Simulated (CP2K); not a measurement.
# CH3AlOS (SMILES O=C[S][AlH2]) at AM1

What is the vertical singlet–triplet gap of CH3AlOS at AM1? 

Program for the calculation: CP2K 2026.2.

3 further runs of the same task are left out: 2 that didn't finish, 1 set aside as unsound or not needed.

**1. The molecule**

CH3AlOS has 7 atoms, charge 0, and is taken as a singlet. As SMILES, `O=C[S][AlH2]`. Geometry: a rough force-field guess. This is one conformer, not always the lowest.

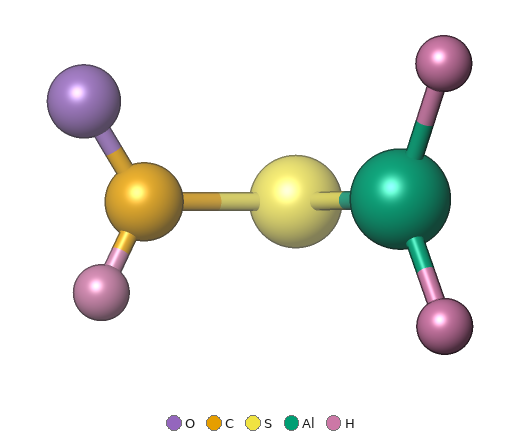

Viewed from a chosen angle; oxygen purple, carbon amber, sulfur yellow, aluminium teal, hydrogen pink.

**2. The energy at AM1**

File molecule.xyz:

```xyz
7

O      1.371900    -1.352600     1.218700
C      1.065200    -1.061300     0.039400
S     -0.636100    -1.239900    -0.585800
Al    -1.046300     0.934800    -0.133700
H      1.860300    -0.740700    -0.646400
H     -1.714200     1.342800     1.295300
H     -0.839600     2.048800    -1.233200
```

File calc.inp:

```
&GLOBAL
    PROJECT calc
    RUN_TYPE ENERGY
    PRINT_LEVEL MEDIUM
&END GLOBAL
&FORCE_EVAL
    METHOD QS
    &DFT
        &QS
            METHOD AM1
            EPS_DEFAULT 1.0E-10
            &SE
                &COULOMB
                    CUTOFF [angstrom] 50
                    RC_RANGE [angstrom] 0
                &END COULOMB
                &EXCHANGE
                    CUTOFF [angstrom] 50
                    RC_RANGE [angstrom] 0
                &END EXCHANGE
            &END SE
        &END QS
        &POISSON
            PERIODIC NONE
            POISSON_SOLVER ANALYTIC
        &END POISSON
        &SCF
            SCF_GUESS ATOMIC
            EPS_SCF 1.0E-06
            MAX_SCF 150
            ADDED_MOS 4
            &DIAGONALIZATION
                ALGORITHM STANDARD
            &END DIAGONALIZATION
            &MIXING
                METHOD DIRECT_P_MIXING
                ALPHA 0.4
            &END MIXING
        &END SCF
        &PRINT
            &MOMENTS
                PERIODIC F
                REFERENCE COM
                MAX_MOMENT 1
            &END MOMENTS
            &MO ON
                ENERGIES T
                OCCUPATION_NUMBERS T
                NDIGITS 6
                &EACH
                    QS_SCF 0
                &END EACH
                ADD_LAST NUMERIC
            &END MO
            &HIRSHFELD OFF
            &END HIRSHFELD
        &END PRINT
    &END DFT
    &SUBSYS
        &CELL
            ABC 11.6 11.4 10.5
            PERIODIC NONE
        &END CELL
        &TOPOLOGY
            COORD_FILE_NAME molecule.xyz
            COORD_FILE_FORMAT XYZ
            &CENTER_COORDINATES
            &END CENTER_COORDINATES
        &END TOPOLOGY
    &END SUBSYS
&END FORCE_EVAL
```

On the command line:

```
$ OMP_NUM_THREADS=1 cp2k.psmp -i calc.inp -o calc.out
```

Standard output:

```text
CP2K| version string:                                       CP2K version 2026.2
[...]
 GLOBAL| Method name                                                        CP2K
[...]
 GLOBAL| Run type                                                         ENERGY
[...]
                             - Atoms:                                          7
[...]
                             - Spherical basis functions:                     19
[...]
 Number of electrons:                                                         22
[...]
     1 P_Mix/Diag. 0.40E+00    0.0     0.68935254       -22.6792718540 -2.27E+01
[...]
    19 DIIS/Diag.  0.23E-06    0.0     0.00000063       -26.9156321279 -2.00E-12
  *** SCF run converged in    19 steps ***
  Core-core repulsion energy [eV]:                           1071.72607152918249
  Core Hamiltonian energy [eV]:                             -1168.07069081140594
  Two-electron integral energy [eV]:                        -1272.13395658356171
  Electronic energy [eV]:                                   -1804.13766910318668
  Total energy [eV]:                                         -732.41159757400419
  Atomic reference energy [eV]:                               732.35527447256766
  Heat of formation [kcal/mol]:                                -1.29884167762498
[...]
 SE_DIPOLE| Moment [Debye]         -0.68521930      -2.48904648       1.19630918
 SE_DIPOLE| Derivative [a.u.]       0.00000000       0.00000000       0.00000000
 ENERGY| Total FORCE_EVAL ( QS ) energy [hartree]            -26.915632127894789
[...]
```

It took 1.4 s on 1 thread of Intel Xeon Platinum 8375C at 2.90GHz (Ice Lake), shared host; peak memory 0.18 GiB.

**3. The triplet at the same level**

molecule.xyz is that of step 2.

File calc.inp:

```
&global
  project_name calc
  run_type ENERGY
  print_level MEDIUM
&end global
&force_eval
  method QUICKSTEP
  &dft
    multiplicity 3
    uks T
    # Quickstep
    &qs
      method AM1
      eps_default 1.0E-10
      &se
        &coulomb
          cutoff [angstrom] 50
          rc_range [angstrom] 0
        &end coulomb
        &exchange
          cutoff [angstrom] 50
          rc_range [angstrom] 0
        &end exchange
      &end se
    &end qs
    &poisson
      periodic NONE
      poisson_solver ANALYTIC
    &end poisson
    &scf
      scf_guess ATOMIC
      eps_scf 1.0E-06
      max_scf 40
      &ot
        minimizer DIIS
        preconditioner FULL_ALL
      &end ot
      &outer_scf
        eps_scf 1.0E-06
        max_scf 10
      &end outer_scf
    &end scf
    &print
      &moments
        periodic F
        reference COM
        max_moment 1
      &end moments
      &mo_cubes
        nlumo 1
        nhomo -1
        write_cube F
      &end mo_cubes
      &hirshfeld OFF
      &end hirshfeld
    &end print
  &end dft
  &subsys
    # vacuum box
    &cell
      abc 11.6 11.4 10.5
      periodic NONE
    &end cell
    &topology
      coord_file_name molecule.xyz
      coord_file_format XYZ
      &center_coordinates
      &end center_coordinates
    &end topology
  &end subsys
&end force_eval
```

On the command line:

```
$ OMP_NUM_THREADS=1 cp2k.psmp -i calc.inp -o calc.out
```

Standard output:

```text
CP2K| version string:                                       CP2K version 2026.2
[...]
 GLOBAL| Method name                                                        CP2K
[...]
 GLOBAL| Run type                                                         ENERGY
[...]
                             - Atoms:                                          7
[...]
                             - Spherical basis functions:                     19
[...]
 Number of electrons:                                                         12
[...]
     1 OT DIIS     0.15E+00    0.0     0.18056556       -23.4916224942 -2.35E+01
[...]
    13 OT DIIS     0.15E+00    0.0     0.00000058       -26.8677455233 -3.27E-10
  *** SCF run converged in    13 steps ***
  Core-core repulsion energy [eV]:                           1071.72607152918249
  Core Hamiltonian energy [eV]:                             -1150.31371223346514
  Two-electron integral energy [eV]:                        -1305.04179218028162
  Electronic energy [eV]:                                   -1802.83460832360606
  Total energy [eV]:                                         -731.10853679442346
  Atomic reference energy [eV]:                               732.35527447256766
  Heat of formation [kcal/mol]:                                28.75045613856817
[...]
 SE_DIPOLE| Moment [Debye]         -0.58218079       1.15247501       2.15361678
 SE_DIPOLE| Derivative [a.u.]       0.00000000       0.00000000       0.00000000
 *** WARNING in qs_scf_post_se.F:140 :: Printing of MO cube files not ***
 *** implemented for Semi-Empirical method.                           ***
 ENERGY| Total FORCE_EVAL ( QS ) energy [hartree]            -26.867745523286594
[...]
```

Wall time 3 s (1 thread of Intel Xeon Platinum 8375C at 2.90GHz (Ice Lake), shared host); peak memory 0.18 GiB.

**4. Summary of results**

At AM1:

```
                                        quantity          value
                           singlet: total energy   -26.91563 Eh
                          singlet: dipole moment         2.85 D
                            singlet: HOMO energy       -9.34 eV
                            singlet: LUMO energy       -2.01 eV
                          singlet: HOMO–LUMO gap        7.33 eV
                      singlet: heat of formation  -1.3 kcal/mol
                           triplet: total energy   -26.86775 Eh
                          triplet: dipole moment         2.51 D
                      triplet: heat of formation  28.8 kcal/mol
vertical energy of the triplet above the singlet       1.303 eV
```

In words: At this shape the triplet lies 1.30 eV (30 kcal/mol) above the singlet.
